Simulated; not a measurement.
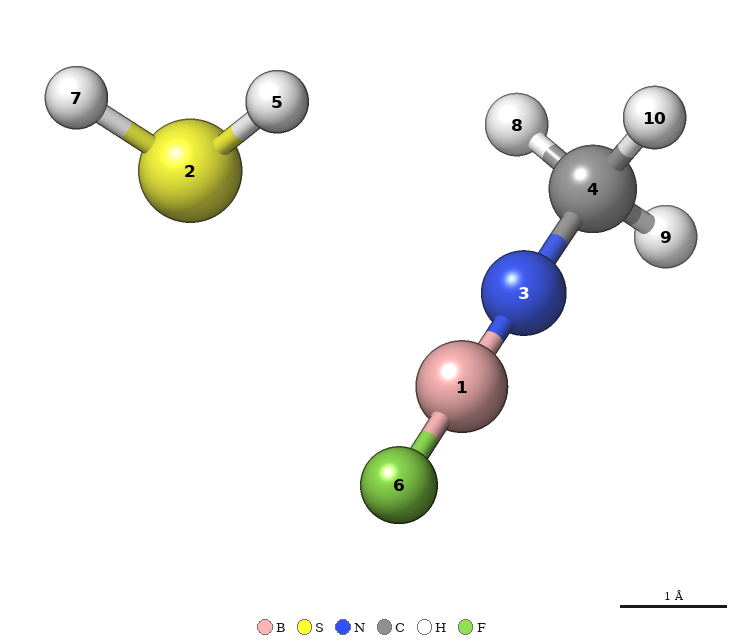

Numbered structure. The geometry was computed by an optimisation with PBE0-D4/def2-TZVP.

Which atoms are bonded, and how long are the bonds?

```tsv
bond	length (Å)
B1–N3	1.235
B1–F6	1.297
S2–H5	1.340
S2–H7	1.343
N3–C4	1.404
C4–H8	1.095
C4–H9	1.094
C4–H10	1.095
```

Time and hardware: the PBE0-D4/def2-TZVP run behind this (10 atoms in its input) took 2.6 min (wall time) on 4 threads of Arm Neoverse V1. The host was shared, and the program was a development build.
